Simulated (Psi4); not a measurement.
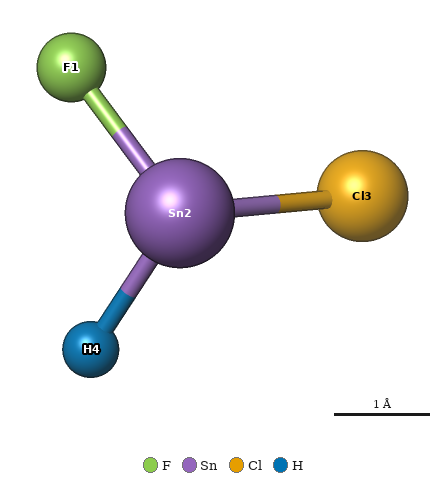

*The structure (ball-and-stick view, seen at a tilt; atoms are numbered from 1 in the order of the input). Sticks mark near contacts.*

## SnHClF: excited-state calculation

The run: excited-state calculation of SnHClF, multiplicity 2, SMILES [F][SnH][Cl]. Method and program: TDDFT (BLYP)/def2-SVP, UKS, core potentials def2 (Psi4 1.11).

The geometry was optimised with BLYP/def2-SVP.

The program's output:
```
Psi4 1.11 release

   => Loading Basis Set <=

    Name: DEF2-SVP
    Role: ORBITAL
    Keyword: BASIS

    !!!  WARNING: ECP capability is in beta. Please check occupations closely.  !!!

         ---------------------------------------------------------
                                   SCF
                              UKS Reference
                        1 Threads,   1525 MiB Core
         ---------------------------------------------------------

  ==> Geometry <==

    Molecular point group: c1
    Full point group: C1

    Geometry (in Angstrom), charge = 0, multiplicity = 2:

       Center              X                  Y                   Z               Mass
    ------------   -----------------  -----------------  -----------------  -----------------
         F           -1.497747153632     0.689683843787     1.025178546618    18.998403162730
         SN          -0.205331153632     0.183189843787    -0.385949453382   119.902201630000
         CL           1.502533846368    -1.053321156213     0.791663546618    34.968852682000
         H            0.528441846368     1.751965843787    -0.877267453382     1.007825032230

  Running in c1 symmetry.

  Rotational constants: A =      0.29658  B =      0.08961  C =      0.07030 [cm^-1]
  Rotational constants: A =   8891.17154  B =   2686.55878  C =   2107.60744 [MHz]
  Nuclear repulsion =  168.871362503871353

  Charge       = 0
  Multiplicity = 2
  Electrons    = 49
  Nalpha       = 25
  Nbeta        = 24

  ==> Algorithm <==

  SCF Algorithm Type is DF.
  DIIS enabled.
  MOM disabled.
  Fractional occupation disabled.
  Guess Type is SAD.
  Energy threshold   = 1.00e-06
  Density threshold  = 1.00e-06
  Integral threshold = 1.00e-12

  ==> Primary Basis <==

  Basis Set: DEF2-SVP
    Blend: DEF2-SVP
    Number of shells: 27
    Number of basis functions: 63
    Number of Cartesian functions: 67
    Spherical Harmonics?: true
    Max angular momentum: 2

  Core potential: DEF2-SVP
    Number of shells: 4
    Number of ECP primitives: 18
    Number of ECP core electrons: 28
    Max angular momentum: 3

  ==> DFT Potential <==

   => LibXC <=

    Version 7.1.2

   => Composite Functional: BLYP <=

    BLYP GGA Exchange-Correlation Functional

    Deriv               =              1
    GGA                 =           TRUE
    Meta                =          FALSE

    Exchange Hybrid     =          FALSE
    MP2 Hybrid          =          FALSE

   => Exchange Functionals <=

    1.0000     XC_GGA_X_B88

   => Correlation Functionals <=

    1.0000     XC_GGA_C_LYP

   => LibXC Density Thresholds  <==

    XC_GGA_C_LYP:  1.00E-14
    XC_GGA_X_B88:  1.00E-15

   => Molecular Quadrature <=

    Radial Scheme          =       TREUTLER
    Pruning Scheme         =           NONE
    Nuclear Scheme         =       TREUTLER

    Blocking Scheme        =         OCTREE
    BS radius alpha        =              1
    Pruning alpha          =              1
    Radial Points          =             75
    Spherical Points       =            302
    Total Points           =          86183
    Total Blocks           =            693
    Max Points             =            256
    Max Functions          =             62
    Weights Tolerance      =       1.00E-15

   => Loading Basis Set <=

    Name: (DEF2-SVP AUX)
    Role: JKFIT
    Keyword: DF_BASIS_SCF

  ==> Integral Setup <==

  DFHelper Memory: AOs need 0.015 GiB; user supplied 0.998 GiB.
  SCF_SUBTYPE=INCORE selected. In-core MEM_DF algorithm will be used.
  Using in-core AOs.

  ==> MemDFJK: Density-Fitted J/K Matrices <==

    J tasked:                   Yes
    K tasked:                    No
    wK tasked:                   No
    Memory [MiB]:              1022
    Algorithm:                 Core
    Schwarz Cutoff:           1E-12
    Mask sparsity (%):       2.9730
    Fitting Condition:        1E-10

   => Auxiliary Basis Set <=

  Basis Set: (DEF2-SVP AUX)
    Blend: DEF2-UNIVERSAL-JKFIT
    Number of shells: 115
    Number of basis functions: 441
    Number of Cartesian functions: 577
    Spherical Harmonics?: true
    Max angular momentum: 5

  Cached 100.0% of DFT collocation blocks in 0.119 [GiB].

  Minimum eigenvalue in the overlap matrix is 3.2595136380E-02.
  Reciprocal condition number of the overlap matrix is 9.5708083178E-03.
    Using symmetric orthogonalization.

  ==> Pre-Iterations <==

  SCF Guess: Superposition of Atomic Densities via on-the-fly atomic UHF (no occupation information).

   -------------------------
    Irrep   Nso     Nmo
   -------------------------
     A         63      63
   -------------------------
    Total      63      63
   -------------------------

  ==> Iterations <==

                           Total Energy        Delta E     RMS |[F,P]|

   @DF-UKS iter SAD:  -773.31563772156164   -7.73316e+02   0.00000e+00
   @DF-UKS iter   1:  -774.56354531049374   -1.24791e+00   8.47907e-03 DIIS/ADIIS
   @DF-UKS iter   2:  -772.65298567499588    1.91056e+00   3.40919e-02 DIIS/ADIIS
   @DF-UKS iter   3:  -774.65883699014910   -2.00585e+00   3.67021e-03 DIIS/ADIIS
   @DF-UKS iter   4:  -774.67826182471276   -1.94248e-02   1.84962e-03 DIIS/ADIIS
   @DF-UKS iter   5:  -774.68371324911391   -5.45142e-03   8.27024e-04 DIIS/ADIIS
   @DF-UKS iter   6:  -774.68549396433662   -1.78072e-03   1.88092e-04 DIIS/ADIIS
   @DF-UKS iter   7:  -774.68556258149363   -6.86172e-05   5.00565e-05 DIIS
   @DF-UKS iter   8:  -774.68557065103391   -8.06954e-06   1.61682e-05 DIIS
   @DF-UKS iter   9:  -774.68557145930561   -8.08272e-07   6.94886e-06 DIIS
   @DF-UKS iter  10:  -774.68557162937293   -1.70067e-07   1.48377e-06 DIIS
   @DF-UKS iter  11:  -774.68557163830224   -8.92931e-09   3.26594e-07 DIIS
  Energy and wave function converged.

  ==> Post-Iterations <==

   Electrons on quadrature grid:
      Nalpha   =   25.0000062185 ; deviation = 6.219e-06
      Nbeta    =   24.0000036456 ; deviation = 3.646e-06
      Ntotal   =   49.0000098642 ; deviation = 9.864e-06

   @Spin Contamination Metric:   3.107762127E-03
   @S^2 Expected:                7.500000000E-01
   @S^2 Observed:                7.531077621E-01
   @S   Expected:                5.000000000E-01
   @S   Observed:                5.000000000E-01

    Orbital Energies [Eh]
    ---------------------

    Alpha Occupied:

       1A   -100.694723     2A    -24.249031     3A     -9.160070
       4A     -6.997118     5A     -6.990026     6A     -6.988940
       7A     -4.938925     8A     -3.319641     9A     -3.317515
      10A     -3.315967    11A     -1.018368    12A     -0.981244
      13A     -0.978827    14A     -0.977483    15A     -0.975990
      16A     -0.944010    17A     -0.717532    18A     -0.465422
      19A     -0.347305    20A     -0.336047    21A     -0.315798
      22A     -0.297804    23A     -0.275504    24A     -0.268761
      25A     -0.222257

    Alpha Virtual:

      26A     -0.055875    27A     -0.050098    28A     -0.005573
      29A      0.124206    30A      0.169205    31A      0.180653
      32A      0.220537    33A      0.280711    34A      0.299324
      35A      0.320418    36A      0.385657    37A      0.438537
      38A      0.560300    39A      0.590840    40A      0.734621
      41A      0.739999    42A      0.746938    43A      0.750612
      44A      0.795299    45A      0.886884    46A      0.889760
      47A      1.126118    48A      1.162579    49A      1.174142
      50A      1.228731    51A      1.403396    52A      1.415281
      53A      1.584860    54A      1.731175    55A      3.025266
      56A      3.027548    57A      3.033397    58A      3.038707
      59A      3.112828    60A     14.378145    61A     14.716991
      62A     14.906194    63A     51.448348

    Beta Occupied:

       1A   -100.693705     2A    -24.246193     3A     -9.159149
       4A     -6.995105     5A     -6.988767     6A     -6.988342
       7A     -4.937504     8A     -3.317808     9A     -3.315952
      10A     -3.314931    11A     -1.014296    12A     -0.978602
      13A     -0.975431    14A     -0.975082    15A     -0.973527
      16A     -0.939731    17A     -0.711827    18A     -0.453874
      19A     -0.335956    20A     -0.326457    21A     -0.309358
      22A     -0.289705    23A     -0.270202    24A     -0.265768

    Beta Virtual:

      25A     -0.192108    26A     -0.048227    27A     -0.041818
      28A      0.013490    29A      0.128919    30A      0.173330
      31A      0.189563    32A      0.224510    33A      0.293402
      34A      0.308369    35A      0.336478    36A      0.402856
      37A      0.447724    38A      0.572756    39A      0.610789
      40A      0.740146    41A      0.743365    42A      0.755277
      43A      0.758509    44A      0.803032    45A      0.891052
      46A      0.893906    47A      1.131968    48A      1.170744
      49A      1.178287    50A      1.234257    51A      1.442933
      52A      1.454544    53A      1.594791    54A      1.769169
      55A      3.030240    56A      3.032867    57A      3.040513
      58A      3.042669    59A      3.119278    60A     14.383535
      61A     14.718574    62A     14.908096    63A     51.446530

    Final Occupation by Irrep:
              A
    DOCC [    24 ]
    SOCC [     1 ]
    NA   [    25 ]
    NB   [    24 ]

  @DF-UKS Final Energy:  -774.68557163830224

   => Energetics <=

    Nuclear Repulsion Energy =            168.8713625038713531
    One-Electron Energy =               -1488.7482106847512568
    Two-Electron Energy =                 602.2678299672538742
    DFT Exchange-Correlation Energy =     -57.0765534246760993
    Empirical Dispersion Energy =           0.0000000000000000
    VV10 Nonlocal Energy =                  0.0000000000000000
    Total Energy =                       -774.6855716383022354

  UHF NO Occupations:
  HONO-2 :   23  A 1.9998234
  HONO-1 :   24  A 1.9987253
  HONO-0 :   25  A 1.0000000
  LUNO+0 :   26  A 0.0012747
  LUNO+1 :   27  A 0.0001766
  LUNO+2 :   28  A 0.0000409
  LUNO+3 :   29  A 0.0000188

Computation Completed

Properties will be evaluated at   0.000000,   0.000000,   0.000000 [a0]

Properties computed using the SCF density matrix

 Multipole Moments:

 ------------------------------------------------------------------------------------
     Multipole            Electronic (a.u.)      Nuclear  (a.u.)        Total (a.u.)
 ------------------------------------------------------------------------------------

 L = 1.  Multiply by 2.5417464519 to convert [e a0] to [Debye]
 Dipole X            :        -15.2500039           15.2586077            0.0086039
 Dipole Y            :         11.3063277          -11.1818169            0.1245108
 Dipole Z            :        -26.2601578           25.1649760           -1.0951818
 Magnitude           :                                                    1.1022705

 ------------------------------------------------------------------------------------

	total time  =          3 seconds =       0.05 minutes

******************************************************************************************
**********                               WARNING                                **********
**********       The names of excited state variables changed between 1.5       **********
**********     and 1.6. For a quick solution, remove the symmetry specifier     **********
**********   from the variable name. For full details, see 'Notes on Psivars'   **********
**********                        in the documentation.                         **********
******************************************************************************************

         ---------------------------------------------------------
                         TDSCF excitation energies
         ---------------------------------------------------------

  ==> Options <==

     Residual threshold  : 1.0000e-04
     Initial guess       : denominators
     Reference           : UHF
     Solver type         : RPA (Hamiltonian)

  ==> Requested Excitations <==

      4 singlet states with A symmetry

  ==> Seeking the lowest 4 singlet states with A symmetry

                        Generalized Hamiltonian Solver

  ==> Options <==

    Max number of iterations        = 60
    Eigenvector tolerance           = 1.0000e-04
    Max number of expansion vectors = 800

  => Iterations <=
                              Max[D[value]]     Max[|R|]   # vectors
  HamiltonianSolver iter   1:   1.26605e-01  1.19811e-01     16
  HamiltonianSolver iter   2:   5.39184e-03  4.37236e-02     20
  HamiltonianSolver iter   3:   4.09215e-04  1.41468e-02     28
  HamiltonianSolver iter   4:   3.32695e-05  3.41333e-03     36
  HamiltonianSolver iter   5:   2.08386e-06  7.26011e-04     44
  HamiltonianSolver iter   6:   1.00621e-07  1.64869e-04     52
  HamiltonianSolver iter   7:   4.23801e-09  7.85314e-05     54      Converged

******************************************************************************************
**********                               WARNING                                **********
**********  Length-gauge rotatory strengths are **NOT** gauge-origin invariant  **********
******************************************************************************************

                                    Excitation Energy         Total Energy        Oscillator Strength             Rotatory Strength
     #   Sym: GS->ES (Trans)        au              eV              au          au (length)    au (velocity)    au (length)    au (velocity)
    ---- -------------------- --------------- --------------- --------------- --------------- --------------- --------------- ---------------
     1        A->A (1 A)       0.07396         2.01243        -774.61162       0.0011          0.0006         -0.0009         -0.0024
     2        A->A (1 A)       0.08237         2.24146        -774.60320       0.0062          0.0030          0.0150          0.0124
     3        A->A (1 A)       0.10180         2.77006        -774.58377       0.0128          0.0114         -0.0325         -0.0293
     4        A->A (1 A)       0.12077         3.28629        -774.56480       0.0061          0.0031          0.0033          0.0042

Contributing excitations and de-excitations
Only contributions with abs(coeff) > 1.00e-01 will be printed:

Excited State    1 (1 A):   0.07396 au   616.09 nm f = 0.0011
Alpha orbitals:
  Sums of squares: Xssq =  2.324966e-03; Yssq =  7.633149e-04; Xssq - Yssq =  1.561651e-03
Beta orbitals:
  Sums of squares: Xssq =  9.985789e-01; Yssq =  1.405550e-04; Xssq - Yssq =  9.984383e-01
     23a (b) ->  25a (b)    0.140100 ( 1.963%)
     24a (b) ->  25a (b)    0.988812 (97.775%)

Excited State    2 (1 A):   0.08237 au   553.14 nm f = 0.0062
Alpha orbitals:
  Sums of squares: Xssq =  8.089176e-03; Yssq =  1.831806e-03; Xssq - Yssq =  6.257370e-03
Beta orbitals:
  Sums of squares: Xssq =  9.956075e-01; Yssq =  1.864883e-03; Xssq - Yssq =  9.937426e-01
     22a (b) ->  25a (b)    0.171402 ( 2.938%)
     23a (b) ->  25a (b)    0.969775 (94.046%)
     24a (b) ->  25a (b)   -0.138572 ( 1.920%)

Excited State    3 (1 A):   0.10180 au   447.59 nm f = 0.0128
Alpha orbitals:
  Sums of squares: Xssq =  1.578797e-02; Yssq =  2.992057e-03; Xssq - Yssq =  1.279591e-02
Beta orbitals:
  Sums of squares: Xssq =  9.890016e-01; Yssq =  1.797545e-03; Xssq - Yssq =  9.872041e-01
     20a (b) ->  25a (b)    0.138614 ( 1.921%)
     22a (b) ->  25a (b)   -0.969531 (93.999%)
     23a (b) ->  25a (b)    0.159668 ( 2.549%)

Excited State    4 (1 A):   0.12077 au   377.28 nm f = 0.0061
Alpha orbitals:
  Sums of squares: Xssq =  1.448586e-02; Yssq =  1.605400e-03; Xssq - Yssq =  1.288046e-02
Beta orbitals:
  Sums of squares: Xssq =  9.880244e-01; Yssq =  9.048259e-04; Xssq - Yssq =  9.871195e-01
     19a (b) ->  25a (b)   -0.123648 ( 1.529%)
     20a (b) ->  25a (b)   -0.118956 ( 1.415%)
     21a (b) ->  25a (b)   -0.977283 (95.508%)

******************************************************************************************
**********                               WARNING                                **********
**********       The names of excited state variables changed between 1.5       **********
**********     and 1.6. For a quick solution, remove the symmetry specifier     **********
**********   from the variable name. For full details, see 'Notes on Psivars'   **********
**********                        in the documentation.                         **********
******************************************************************************************

  Variable Map:
  ----------------------------------------------------------------------------
  "CURRENT ENERGY"              =>    -774.685571638302
  "CURRENT REFERENCE ENERGY"    =>    -774.685571638302
  "DD SOLVATION ENERGY"         =>       0.000000000000
  "DFT FUNCTIONAL TOTAL ENERGY" =>    -774.685571638302
  "DFT TOTAL ENERGY"            =>    -774.685571638302
  "DFT VV10 ENERGY"             =>       0.000000000000
  "DFT XC ENERGY"               =>     -57.076553424676
  "GRID ELECTRONS ALPHA"        =>      25.000006218529
  "GRID ELECTRONS BETA"         =>      24.000003645631
  "GRID ELECTRONS TOTAL"        =>      49.000009864160
  "NUCLEAR REPULSION ENERGY"    =>     168.871362503871
  "ONE-ELECTRON ENERGY"         =>   -1488.748210684751
  "PCM POLARIZATION ENERGY"     =>       0.000000000000
  "PE ENERGY"                   =>       0.000000000000
  "SCF ITERATION ENERGY"        =>    -774.685571638302
  "SCF ITERATIONS"              =>      11.000000000000
  "SCF TOTAL ENERGY"            =>    -774.685571638302
  "TWO-ELECTRON ENERGY"         =>     602.267829967254
  "XC GRID RADIAL POINTS"       =>      75.000000000000
  "XC GRID SPHERICAL POINTS"    =>     302.000000000000
  "XC GRID TOTAL POINTS"        =>   86183.000000000000

  Array Variable Map:
  ----------------------------------------------------------------------------
  "CURRENT DIPOLE"              =>       0.008603851696 ... -1.095181824691 1 by 3
  "SCF DIPOLE"                  =>       0.008603851696 ... -1.095181824691 1 by 3
  "SCF TOTAL ENERGIES"          =>    -773.315637721562 ... -774.685571638302 1 by 12

    Psi4 run time: 0:00:08.22
```

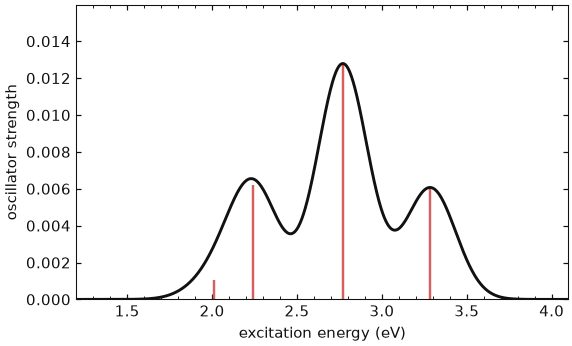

*Computed excitations as sticks (degenerate states added up, dark ones marked on the axis), with a Gaussian envelope of 0.35 eV full width at half maximum, scaled to the tallest.*

Of the 4 states the lowest lies at 2.01 eV (f = 0.001); the strongest line is at 2.77 eV, or 448 nm (f = 0.013).

This output came from the following input.

Input file (job.inp):
```python
memory 1.6 GB

molecule molecule1 {
  0 2
  F     -1.555965     0.298069     0.889955
  Sn    -0.263549    -0.208425    -0.521173
  Cl     1.444316    -1.444936     0.656440
  H      0.470224     1.360351    -1.012491
}

set {
  basis     def2-SVP
  reference uks
  save_jk   true
}

from psi4.driver.procrouting.response.scf_response import tdscf_excitations
energy_value, wavefunction = energy('blyp', return_wfn=True)
states = tdscf_excitations(wavefunction, states=4, tda=False)
print_variables()
```

Launch command:
```bash
psi4 job.inp job.out -n 1
```

Key numbers:

- outcome: converged
- total energy: −774.685572 hartree
- basis functions: 63
- ⟨S²⟩: 0.753
- dipole moment: 2.80 D
- lowest excitation: 2.01 eV
- hardware: 1 thread of Intel Xeon (Granite Rapids), 64 GiB of memory available, shared host
- wall time: 9.3 s
- peak memory: 0.34 GiB
